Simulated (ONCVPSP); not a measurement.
# An ONCV potential for Cd, from input to tests

Task: generate the file, and judge it by its errors in other configurations, its logarithmic derivatives, its ghosts and its cutoff.

Method: ONCVPSP 4.0.1, LDA (Perdew-Wang 92), scalar-relativistic.

### Step 1. Starting point

Typed settings, in words:

```
element                 : cadmium (Cd, Z = 48)
type                    : optimised norm-conserving Vanderbilt (ONCV)
frozen core             : [Kr]
valence charge          : 12
reference configuration : 4d10 5s2
partial waves           : 5s: rc 2.30 bohr, ncon 3, nbas 8, qcut 2.9 1/bohr, 1 projector; p scattering state at 0.02 Ha: rc 2.05 bohr, ncon 4, nbas 7, qcut 3.2 1/bohr, 1 projector; 4d: rc 1.80 bohr, ncon 3, nbas 8, qcut 7.7 1/bohr, 1 projector; f scattering state at 0.04 Ha: rc 2.25 bohr, ncon 4, nbas 7, qcut 4.8 1/bohr, 2 projectors, debl 2.3 Ha
local potential         : polynomial inside 1.15 bohr (lpopt 4, dvloc0 2 Ha)
core correction         : Teter function, fcfact 2.25, rcfact 1.15
```

The nodes and maxima of the atom's own shells, from an earlier all-electron run, set the scale for the radii.

All-electron outer shells of the reference configuration (LDA (PZ), scalar-relativistic, ld1.x):

```csv
shell,level (eV),outermost node (bohr),outermost maximum (bohr)
4p,-66.99,0.43,0.84
4d,-11.90,0.42,0.98
5s,-5.96,1.07,2.32
5p,-1.33,1.20,3.25
```

### Step 2. The generation run

Cd.dat reads:

```
# ATOM AND REFERENCE CONFIGURATION
# atsym  z   nc   nv     iexc    psfile
  Cd 48.00    8    2  -001012      upf
#
#   n    l    f
    1    0    2.00
    2    0    2.00
    2    1    6.00
    3    0    2.00
    3    1    6.00
    3    2   10.00
    4    0    2.00
    4    1    6.00
    4    2   10.00
    5    0    2.00
#
# PSEUDOPOTENTIAL AND OPTIMIZATION
# lmax
    3
#
#   l,   rc,      ep,       ncon, nbas, qcut
    0    2.30    0.00    3    8    2.90
    1    2.05    0.02    4    7    3.20
    2    1.80    0.00    3    8    7.70
    3    2.25    0.04    4    7    4.80
#
# LOCAL POTENTIAL
# lloc, lpopt,  rc(5),   dvloc0
    4    4    1.15    2.00
#
# VANDERBILT-KLEINMAN-BYLANDER PROJECTORs
# l, nproj, debl
    0    1    3.60
    1    1    0.50
    2    1    0.30
    3    2    2.30
#
# MODEL CORE CHARGE
# icmod, fcfact, rcfact
    3    2.25    1.15
#
# LOG DERIVATIVE ANALYSIS
# epsh1, epsh2, depsh
   -2.00    5.00    0.02
#
# OUTPUT GRID
# rlmax, drl
    6.00    0.01
#
# TEST CONFIGURATIONS
# ncnf
    4
# nvcnf
#   n    l    f
    2
    4    2   10.00
    5    0    1.00
#
    2
    4    2   10.00
    5    0    0.00
#
    2
    4    2    9.00
    5    0    0.00
#
    3
    4    2   10.00
    5    0    0.00
    5    1    2.00
#
```

On the command line:

```sh
$ oncvpsp.x < Cd.dat > Cd.out
```

Output in Cd.out (without the consistency checks and plot data):

```text
ONCVPSP  (Optimized Norm-Conservinng Vanderbilt PSeudopotential)
scalar-relativistic version 4.0.1

#   n    l    f        energy (Ha)
    1    0    2.00    -9.7361557E+02
    2    0    2.00    -1.4457827E+02
    2    1    6.00    -1.2981223E+02
    3    0    2.00    -2.6927915E+01
    3    1    6.00    -2.2083912E+01
    3    2   10.00    -1.4479153E+01
    4    0    2.00    -3.8897216E+00
    4    1    6.00    -2.4617965E+00
    4    2   10.00    -4.3726386E-01
    5    0    2.00    -2.1884477E-01

Reference configufation results
  iterations    25
  all-electron total energy (Ha)   -5.58961136D+03

Begin loop to  construct optimized pseudo wave functions
and semi-local pseudopoentials for all angular momenta

Calculating optimized projector #   1

 for l=   0

    Fraction of norm inside rc  0.335184
    Optimizing pswf for qcut=   2.90 a_B^-1,  ecut=   4.19 Ha
    Residual kinetic energy error=  8.02D-04 Ha

    Energy error per electron        Cutoff
         Ha          eV             Ha
         0.01000     0.27211        2.47
         0.00100     0.02721        4.11
         0.00010     0.00272       23.56
         0.00001     0.00027       48.21

   Wellstate for l =  1  n =  5
     eigenvalue =   0.0200
     asymptotic potential =   0.5200
     half-point radius =  5.5205

Calculating optimized projector #   1

 for l=   1

    Fraction of norm inside rc  0.124770
    Optimizing pswf for qcut=   3.20 a_B^-1,  ecut=   5.13 Ha
    Residual kinetic energy error=  1.62D-03 Ha

    Energy error per electron        Cutoff
         Ha          eV             Ha
         0.01000     0.27211        1.01
         0.00100     0.02721       14.70
         0.00010     0.00272       33.33
         0.00001     0.00027       45.60

Calculating optimized projector #   1

 for l=   2

    Fraction of norm inside rc  0.835800
    Optimizing pswf for qcut=   7.70 a_B^-1,  ecut=  29.67 Ha
    Residual kinetic energy error=  1.06D-05 Ha

    Energy error per electron        Cutoff
         Ha          eV             Ha
         0.01000     0.27211       19.69
         0.00100     0.02721       23.67
         0.00010     0.00272       26.63
         0.00001     0.00027       31.43

   Wellstate for l =  3  n =  4
     eigenvalue =   0.0400
     asymptotic potential =   0.5400
     half-point radius = 61.0991

   Wellstate for l =  3  n =  6
     eigenvalue =   2.3400
     asymptotic potential =   2.8400
     half-point radius =  4.4935

Calculating optimized projector #   1

 for l=   3

    Fraction of norm inside rc  0.000001
    Optimizing pswf for qcut=   4.80 a_B^-1,  ecut=  11.53 Ha
    Residual kinetic energy error=  1.16D-06 Ha

    Energy error per electron        Cutoff
         Ha          eV             Ha
         0.01000     0.27211        0.00
         0.00100     0.02721        0.04
         0.00010     0.00272        0.12
         0.00001     0.00027        0.38

Calculating optimized projector #   2

 for l=   3

    Fraction of norm inside rc  0.246547
    Optimizing pswf for qcut=   4.80 a_B^-1,  ecut=  11.53 Ha
    Residual kinetic energy error=  1.58D-01 Ha

    Energy error per electron        Cutoff
         Ha          eV             Ha
         0.01000     0.27211       31.08
         0.00100     0.02721       49.37
         0.00010     0.00272       55.39
         0.00001     0.00027       71.38

Construct Vanderbilt / Kleinmman-Bylander projectors

B matrix Hermiticity error, ll=   3
   1   2   -9.5226E-08

  Orthonormal projector coefficients -5.4237E+00 -2.5556E+00

Model core correction analysis
  based on d2Exc/dn_idn_j

d2excae - all-electron derivatives

   -1.891125D-02   -6.835536D-03
   -6.834642D-03   -2.513761D-02

d2excps - pseudofunction derivatives with no core correction

   -3.064828D-02   -8.228530D-03
   -8.227685D-03   -2.558245D-02

rms 2nd derivative error    5.954766E-03

rmatch, rhocmatch    0.9896    9.9261

Teter function model core charge with specified parameters

d2excps - pseudofunction derivatives with core correction

   -2.735454D-02   -8.086282D-03
   -8.085420D-03   -2.557185D-02

rms 2nd derivative error    4.318755E-03

Pseudoatom total energy  -45.978033

Diagnostic tests using Vanderbilt-Kleinman-Bylander pseudopotentials
  1 or more projectors used as specified by nproj input data

   l    rcore       rmatch      e in        delta e   norm test  slope test

   0   2.3002504   2.3700909  -0.2188448   0.0000402   1.0000522   1.0038324

   1   2.0531159   2.1154530   0.0200000   0.0000038   0.9999756   0.9999756

   2   1.8107391   1.8657171  -0.4372639  -0.0000384   0.9999819   0.9999497

   3   2.2593378   2.3279362   0.0400000   0.0000049   1.0000102   1.0000102
   3   2.2593378   2.3279362   2.3400000   0.0000056   1.0001998   1.0001998

 Testing for bound ghosts
   n   l    E NL Schr. Eq   E Basis Diag.   E Cutoff

       0                       -2.425846     35.26  WARNING - GHOST(-)
   1   0       -0.218805       -0.215005     35.26

       1                       -0.005014     35.89  WARNING - GHOST(-)

   3   2       -0.437302       -0.436957     78.96

 Testing for highly-localized positive-energy ghosts
       l    <radius>/rc     E Basis Diag.   E Cutoff

Test configuration 0

   n   l     f        eae           eps        diff
   1   0  2.0000 -973.61557449
   2   0  2.0000 -144.57827264
   2   1  6.0000 -129.81222858
   3   0  2.0000  -26.92791493
   3   1  6.0000  -22.08391164
   3   2 10.0000  -14.47915339
   4   0  2.0000   -3.88972161
   4   1  6.0000   -2.46179651
   4   2 10.0000   -0.43726386   -0.43730228   -3.84D-05
   5   0  2.0000   -0.21884477   -0.21880459    4.02D-05

    Total energies and differences
      AE_ref= -5.58961136D+03  AE_tst= -5.58961136D+03  dif=  0.00D+00
      PS_ref= -4.59780332D+01  PS_tst= -4.59780332D+01  dif= -2.91D-13
      PSP excitation error=  2.91D-13

Test configuration 1

   n   l     f        eae           eps        diff
   1   0  2.0000 -973.94355941
   2   0  2.0000 -144.90279581
   2   1  6.0000 -130.13695980
   3   0  2.0000  -27.25346933
   3   1  6.0000  -22.40945471
   3   2 10.0000  -14.80438857
   4   0  2.0000   -4.21733203
   4   1  6.0000   -2.78986164
   4   2 10.0000   -0.76245037   -0.76177115    6.79D-04
   5   0  1.0000   -0.49433628   -0.49424198    9.43D-05

    Total energies and differences
      AE_ref= -5.58961136D+03  AE_tst= -5.58925777D+03  dif=  3.54D-01
      PS_ref= -4.59780332D+01  PS_tst= -4.56244505D+01  dif=  3.54D-01
      PSP excitation error=  1.25D-05

Test configuration 2

   n   l     f        eae           eps        diff
   1   0  2.0000 -974.31707653
   2   0  2.0000 -145.27102630
   2   1  6.0000 -130.50551390
   3   0  2.0000  -27.62286633
   3   1  6.0000  -22.77883488
   3   2 10.0000  -15.17335051
   4   0  2.0000   -4.58849509
   4   1  6.0000   -3.16130045
   4   2 10.0000   -1.12857773   -1.12724054    1.34D-03

    Total energies and differences
      AE_ref= -5.58961136D+03  AE_tst= -5.58861414D+03  dif=  9.97D-01
      PS_ref= -4.59780332D+01  PS_tst= -4.49807716D+01  dif=  9.97D-01
      PSP excitation error= -3.33D-05

Test configuration 3

   n   l     f        eae           eps        diff
   1   0  2.0000 -974.95086558
   2   0  2.0000 -145.91054461
   2   1  6.0000 -131.14467788
   3   0  2.0000  -28.25608700
   3   1  6.0000  -23.41206681
   3   2 10.0000  -15.80769823
   4   0  2.0000   -5.19733588
   4   1  6.0000   -3.76147097
   4   2  9.0000   -1.69269377   -1.69473984   -2.05D-03

    Total energies and differences
      AE_ref= -5.58961136D+03  AE_tst= -5.58720807D+03  dif=  2.40D+00
      PS_ref= -4.59780332D+01  PS_tst= -4.35743114D+01  dif=  2.40D+00
      PSP excitation error= -4.31D-04

Test configuration 4

psatom: WARNING lschvkbb convergence error n,l,iter=   2   1   2
ea(ii),et,emin,emax -5.409574E-01 -5.950531E-01 -5.950531E-01 -5.950531E-01
run_config: WARNING for fully non-local PS atom, stg. 2
 WARNING no output for configuration 5
```

It took 5.1 s on 1 thread, shared host.

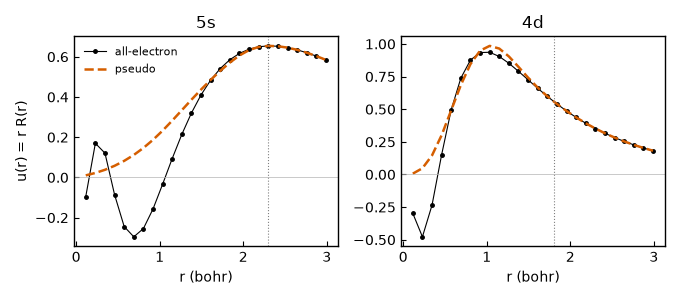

All-electron and pseudo partial waves (5s, 4d), with the matching radii dotted. The curves join 26 sampled radii, too few to resolve the innermost nodes.

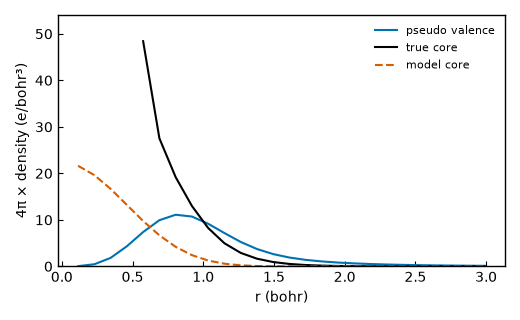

Valence density, true core and model core. The true core is left out near the nucleus, where the program caps it.

### Step 3. The configuration tests of the same run

1 test gave no usable energy difference (4d10 5s0 5p2).

The tests as a table, with energies relative to 4d10 5s2.

```tsv
valence configuration	charge	ΔE all-electron (eV)	error AE − PS (meV)
4d10 5s1	+1	9.622	+0.3
4d10 5s0	+2	27.136	-0.9
4d9 5s0	+3	65.397	-12
```

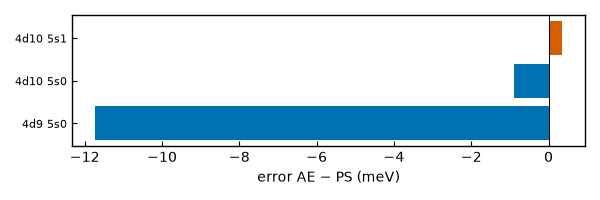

Error of the potential in each test configuration.

### Step 4. Logarithmic derivatives

Taken from the files of the generation run. The phase is arctan(r·R′/R) of the radial function R, unwrapped, with energies in Ha. A pole is an energy at which the radial function vanishes at the test radius. The pseudo phase is shifted by a multiple of π to meet the all-electron one at the reference energy. Levels narrower than the energy grid can be missing from the poles. The last column is the largest difference on the grid between −0.5 and +0.5 Ha.

```tsv
channel	radius (bohr)	reference (Ha)	poles AE	poles PS	window around the reference with phases within 0.05 rad (Ha)	largest difference near zero (rad)
s	2.33	-0.22	1.27	1.13, 4.35	below 1.5	0.005
p	2.08	0.02	3.03	-0.01, 3.07	0.0 to 0.2	3.103
d	1.83	-0.44	0.06	0.07	below 1.4	0.007
f	2.29	0.04	1.97	1.97	the whole range	0.000
```

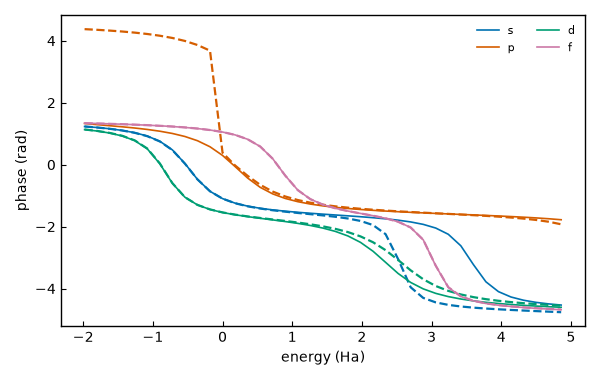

Phases by channel: all-electron solid, pseudo dashed.

### Step 5. Convergence and ghost test

From the same output: the cutoffs (Ha) at which the residual kinetic energy of the hardest occupied pseudo-wave falls to 1 and 0.1 mHa per electron are 24 Ha and 27 Ha.

The program's own ghost test: GHOST(-) flagged for s at -66.0 eV, p at -0.14 eV; no localised positive-energy state flagged.

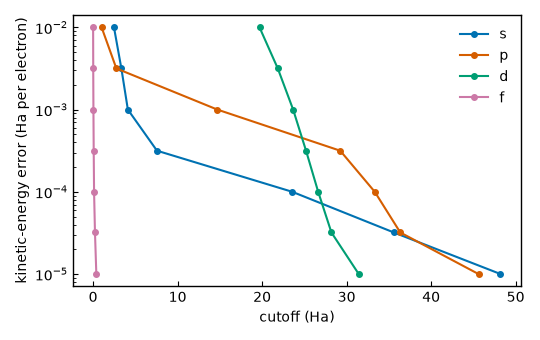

Convergence profile of the first projector's wave in each channel.

### Step 6. Results

| quantity | value |
| --- | --- |
| cutoffs for 1 and 0.1 mHa per electron, occupied waves | 24 Ha and 27 Ha |
| bound ghosts | s at -66.01 eV, p at -0.14 eV |
| GHOST(+) flags | none at low energy |
| largest test error (AE − PS) | -12 meV, for 4d9 5s0 (1 test unsolved) |
| largest phase difference near zero energy, channels read | 3.103 rad |
| rms error of d²Exc/dn², without and with the model core | 5.95 and 4.32 mHa |

**Reading.** It has a bound ghost (s, p), a state that the atom doesn't have, and that rules the file out. The worst unpolarised test, 4d9 5s0, is off by 12 meV on 65.4 eV; by total energies transferability rates as good where solved. Atomic tests can pass in spite of a ghost, since they solve only for the levels asked. Of the tests 1 gave no usable energy difference, which is a warning in itself. By its cutoff, 24 Ha for the looser tolerance, it is of middling hardness. At the looser tolerance the 4d wave is the slowest; 5s needs 4 Ha. Of the channels read, p scatters worst near zero energy, by up to 3.10 rad. A step near π is an extra or missing state, not a misfit of shape. The pseudo curves have a pole with no partner nearby in the atom's: p at -0.01 Ha. All of this concerns the isolated atom, not yet a solid.
